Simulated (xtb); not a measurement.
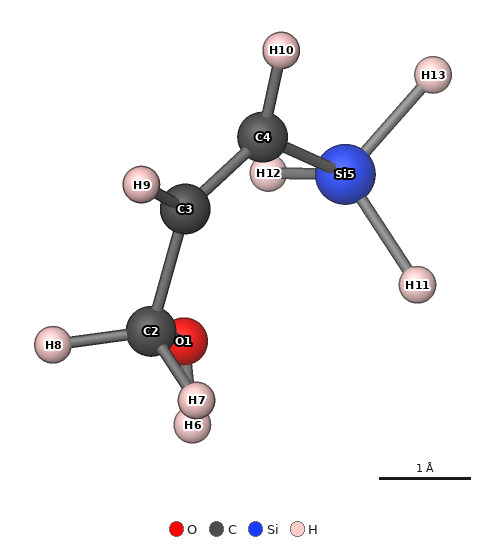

**Figure 1.** The structure (ball-and-stick view, seen at a tilt; atoms are numbered from 1 in the order of the input). Bond lengths as drawn: C–C 1.32 to 1.50 Å, C–H 1.08 to 1.10 Å, C–O 1.41 Å, C–Si 1.89 Å, H–O 0.96 Å and H–Si 1.46 to 1.48 Å.

# Frequency calculation, with input and output: C3H8OSi (part 1 of 2)

C3H8OSi, computed with GFN2-xTB (xtb 6.7.1 later snapshot).

The geometry was optimised with GFN2-xTB.

**Input file (mol.xyz)**
```
13
C3H8OSi
O     -1.388091    -0.214117    -0.431083
C     -0.989758    -0.918779     0.721345
C      0.281316    -0.331331     1.255013
C      1.068211     0.460892     0.546395
Si     0.769095     0.974925    -1.242699
H     -1.969410    -0.755313    -0.971883
H     -0.822531    -1.984065     0.497708
H     -1.777205    -0.859081     1.489474
H      0.506522    -0.620332     2.275331
H      1.964626     0.831479     1.025423
H      0.664209    -0.182522    -2.136508
H     -0.322175     1.929669    -1.401875
H      2.015191     1.668595    -1.626642
```

**File xtb.inp**
```
$hess
   sccacc=0.005
$end
```

Machine: 1 thread of Arm Neoverse V1, 24 GiB of memory available, shared host.

Launch command:
```bash
xtb --hess -c 0 --gfn 2 -I xtb.inp -- mol.xyz > mol.out 2> xtb.err
```

**Output**
```
* xtb version 6.7.1
   ID    Z sym.   atoms
    1    8 O      1
    2    6 C      2-4
    3   14 Si     5
    4    1 H      6-13

           -------------------------------------------------
          |                Calculation Setup                |
           -------------------------------------------------

          program call               : xtb --hess -c 0 --gfn 2 -I xtb.inp -- mol.xyz
          coordinate file            : mol.xyz
          omp threads                :                     1

           -------------------------------------------------
          |                 G F N 2 - x T B                 |
           -------------------------------------------------

      * Hamiltonian:
        H0-scaling (s, p, d)           1.850000    2.230000    2.230000
        zeta-weighting                 0.500000
      * Dispersion:
        s8                             2.700000
        a1                             0.520000
        a2                             5.000000
        s9                             5.000000
      * Repulsion:
        kExp                           1.500000    1.000000
        rExp                           1.000000
      * Coulomb:
        alpha                          2.000000
        third order                    shell-resolved
        anisotropic                    true
        a3                             3.000000
        a5                             4.000000
        cn-shift                       1.200000
        cn-exp                         4.000000
        max-rad                        5.000000

          ...................................................
          :                      SETUP                      :
          :.................................................:
          :  # basis functions                  34          :
          :  # atomic orbitals                  33          :
          :  # shells                           19          :
          :  # electrons                        30          :
          :  max. iterations                   250          :
          :  Hamiltonian                  GFN2-xTB          :
          :  restarted?                      false          :
          :  GBSA solvation                  false          :
          :  PC potential                    false          :
          :  electronic temp.          300.0000000     K    :
          :  accuracy                    1.0000000          :
          :  -> integral cutoff          0.2500000E+02      :
          :  -> integral neglect         0.1000000E-07      :
          :  -> SCF convergence          0.1000000E-05 Eh   :
          :  -> wf. convergence          0.1000000E-03 e    :
          :  Broyden damping             0.4000000          :
          :  net charge                          0          :
          :  unpaired electrons                  0          :
          ...................................................

 iter      E             dE          RMSdq      gap      omega  full diag
   1    -16.3760907 -0.163761E+02  0.516E+00    4.74       0.0  T
   2    -16.4393045 -0.632139E-01  0.270E+00    4.46       1.0  T
   3    -16.4336896  0.561495E-02  0.214E+00    4.57       1.0  T
   4    -16.4460562 -0.123666E-01  0.110E+00    4.42       1.0  T
   5    -16.4455674  0.488779E-03  0.525E-01    4.53       1.0  T
   6    -16.4469350 -0.136755E-02  0.257E-01    4.47       1.0  T
   7    -16.4469981 -0.631377E-04  0.792E-02    4.48       1.0  T
   8    -16.4469987 -0.589823E-06  0.367E-02    4.48       1.0  T
   9    -16.4470008 -0.209533E-05  0.798E-03    4.48       3.5  T
  10    -16.4470009 -0.752030E-07  0.396E-03    4.48       7.0  T
  11    -16.4470009 -0.336513E-07  0.140E-03    4.48      19.9  T
  12    -16.4470009 -0.753321E-08  0.267E-04    4.48     103.9  T
  13    -16.4470009 -0.764828E-10  0.756E-05    4.48     366.9  T

   *** convergence criteria satisfied after 13 iterations ***

         #    Occupation            Energy/Eh            Energy/eV
      -------------------------------------------------------------
         1        2.0000           -0.7065719             -19.2268
       ...           ...                  ...                  ...
         9        2.0000           -0.4823221             -13.1247
        10        2.0000           -0.4497959             -12.2396
        11        2.0000           -0.4353551             -11.8466
        12        2.0000           -0.4133418             -11.2476
        13        2.0000           -0.3959772             -10.7751
        14        2.0000           -0.3890764             -10.5873
        15        2.0000           -0.3842414             -10.4557 (HOMO)
        16                         -0.2196727              -5.9776 (LUMO)
        17                         -0.1485388              -4.0419
        18                         -0.1265835              -3.4445
        19                         -0.1195902              -3.2542
        20                         -0.0416649              -1.1338
       ...                                ...                  ...
        33                          0.7825336              21.2938
      -------------------------------------------------------------
                  HL-Gap            0.1645687 Eh            4.4781 eV
             Fermi-level           -0.3019571 Eh           -8.2167 eV

 SCC (total)                   0 d,  0 h,  0 min,  0.007 sec
 SCC setup                      ...        0 min,  0.000 sec (  1.294%)
 Dispersion                     ...        0 min,  0.000 sec (  0.836%)
 classical contributions        ...        0 min,  0.000 sec (  0.169%)
 integral evaluation            ...        0 min,  0.001 sec ( 11.998%)
 iterations                     ...        0 min,  0.004 sec ( 59.695%)
 molecular gradient             ...        0 min,  0.002 sec ( 24.729%)
 printout                       ...        0 min,  0.000 sec (  1.045%)

         :::::::::::::::::::::::::::::::::::::::::::::::::::::
         ::                     SUMMARY                     ::
         :::::::::::::::::::::::::::::::::::::::::::::::::::::
         :: total energy             -16.248423000273 Eh    ::
         :: gradient norm              0.000037583374 Eh/a0 ::
         :: HOMO-LUMO gap              4.478142179522 eV    ::
         ::.................................................::
         :: SCC energy               -16.446988525109 Eh    ::
         :: -> isotropic ES            0.031271017934 Eh    ::
         :: -> anisotropic ES          0.008362996340 Eh    ::
         :: -> anisotropic XC          0.005606733543 Eh    ::
         :: -> dispersion             -0.008182918230 Eh    ::
         :: repulsion energy           0.198565524836 Eh    ::
         :: add. restraining           0.000000000000 Eh    ::
         :: total charge              -0.000000000000 e     ::
         :::::::::::::::::::::::::::::::::::::::::::::::::::::

           -------------------------------------------------
          |                Numerical Hessian                |
           -------------------------------------------------
step length          :   0.00500
SCC accuracy         :   0.00500
Hessian scale factor :   1.00000
frozen atoms in %    :   0.00000    0
RMS gradient         :   0.00004
estimated CPU  time      0.01 min

writing file <hessian>, containing the non-mass-weighted Hessian matrix in atomic units (Eₕ/Bohr²).

 projected vibrational frequencies (cm⁻¹)
eigval :       -0.00    -0.00     0.00     0.00     0.00     0.00
eigval :       70.33   167.46   209.53   262.14   311.50   330.91
eigval :      553.45   565.59   657.08   693.33   728.41   780.74
eigval :      843.09   862.13   934.38   947.09   988.78  1091.97
eigval :     1174.73  1204.54  1221.33  1327.50  1356.00  1467.89
eigval :     1694.22  2141.19  2216.01  2286.08  2834.62  2873.49
eigval :     3018.91  3052.06  3572.16
           -------------------------------------------------
          |                Property Printout                |
           -------------------------------------------------

    * Orbital Energies and Occupations

         #    Occupation            Energy/Eh            Energy/eV
      -------------------------------------------------------------
         1        2.0000           -0.7065720             -19.2268
       ...           ...                  ...                  ...
         3        2.0000           -0.6369905             -17.3334
         4        2.0000           -0.5936807             -16.1549
         5        2.0000           -0.5801560             -15.7868
         6        2.0000           -0.5459760             -14.8568
         7        2.0000           -0.5380074             -14.6399
         8        2.0000           -0.4926915             -13.4068
         9        2.0000           -0.4823224             -13.1247
        10        2.0000           -0.4497960             -12.2396
        11        2.0000           -0.4353551             -11.8466
        12        2.0000           -0.4133420             -11.2476
        13        2.0000           -0.3959772             -10.7751
        14        2.0000           -0.3890765             -10.5873
        15        2.0000           -0.3842416             -10.4557 (HOMO)
        16                         -0.2196730              -5.9776 (LUMO)
        17                         -0.1485393              -4.0420
        18                         -0.1265840              -3.4445
        19                         -0.1195906              -3.2542
        20                         -0.0416653              -1.1338
        21                         -0.0238949              -0.6502
        22                          0.0490100               1.3336
        23                          0.1144994               3.1157
        24                          0.1252803               3.4090
        25                          0.1655653               4.5053
        26                          0.2045927               5.5672
       ...                                ...                  ...
        33                          0.7825333              21.2938
      -------------------------------------------------------------
                  HL-Gap            0.1645686 Eh            4.4781 eV
             Fermi-level           -0.3019573 Eh           -8.2167 eV

     #   Z          covCN         q      C6AA      α(0)
     1   8          1.687    -0.406    20.959     6.181
     2   6          3.678     0.085    19.375     6.305
     3   6          2.899    -0.045    29.104     8.846
     4   6          2.788    -0.133    31.393     9.178
     5  14          3.675     0.442    98.762    19.042
     6   1          0.805     0.295     0.738     1.349
     7   1          0.923     0.022     2.698     2.569
     8   1          0.923     0.028     2.617     2.530
     9   1          0.925     0.021     2.718     2.578
    10   1          0.925     0.020     2.737     2.587
    11   1          0.918    -0.107     5.820     3.773
    12   1          0.920    -0.091     5.251     3.584
    13   1          0.914    -0.131     6.769     4.069

 Mol. C6AA /au·bohr⁶  :       1966.641744
 Mol. C8AA /au·bohr⁸  :      56036.774299
 Mol. α(0) /au        :         72.590472

Wiberg/Mayer (AO) data.
largest (>0.10) Wiberg bond orders for each atom
```
